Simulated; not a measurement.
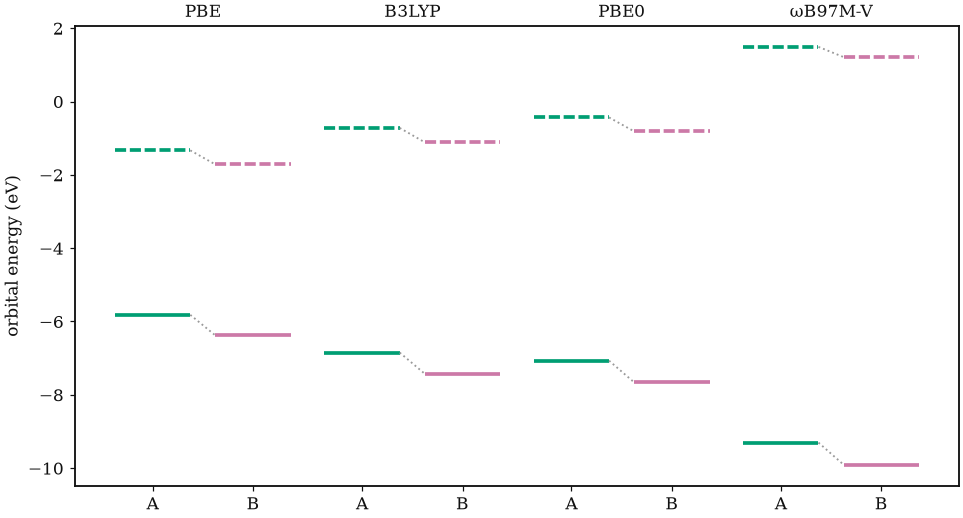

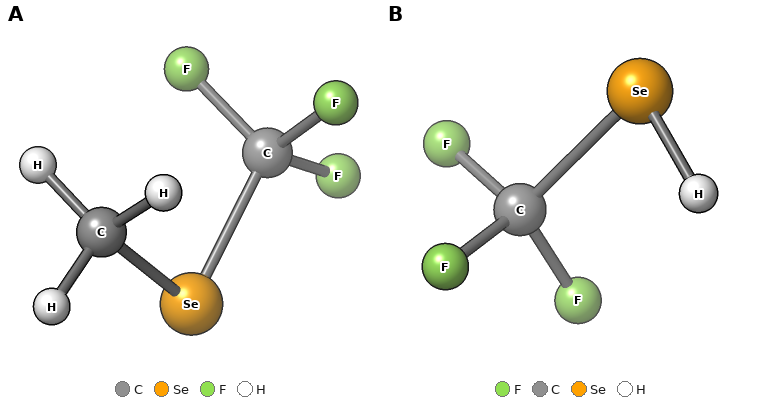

One change: A, C₂H₃F₃Se (SMILES C[Se]C(F)(F)F), becomes B, CHF₃Se (SMILES FC(F)(F)[SeH]). CH₃ on Se is replaced by H. HOMO (solid) and LUMO (dashed) computed in def2-TZVPP at PBE0-D4/def2-TZVP geometries, both minima by their frequencies, gas phase. Empty levels above zero depend strongly on the basis.

**What does the change do to HOMO and LUMO?**

PBE: the HOMO falls by 0.56 eV, the LUMO falls by 0.39 eV, and the separation goes from 4.49 to 4.66 eV. B3LYP: the HOMO falls by 0.58 eV, the LUMO falls by 0.39 eV, and the separation goes from 6.13 to 6.31 eV. PBE0: the HOMO falls by 0.59 eV, the LUMO falls by 0.38 eV, and the separation goes from 6.64 to 6.85 eV. ωB97M-V: the HOMO falls by 0.60 eV, the LUMO falls by 0.28 eV, and the separation goes from 10.79 to 11.12 eV.

**Do the functionals agree on the effect?**

They agree on the direction for both levels; the HOMO shift lies between −0.60 and −0.56 eV and the LUMO shift between −0.39 and −0.28 eV, while the separations themselves differ by up to 6.5 eV between functionals.
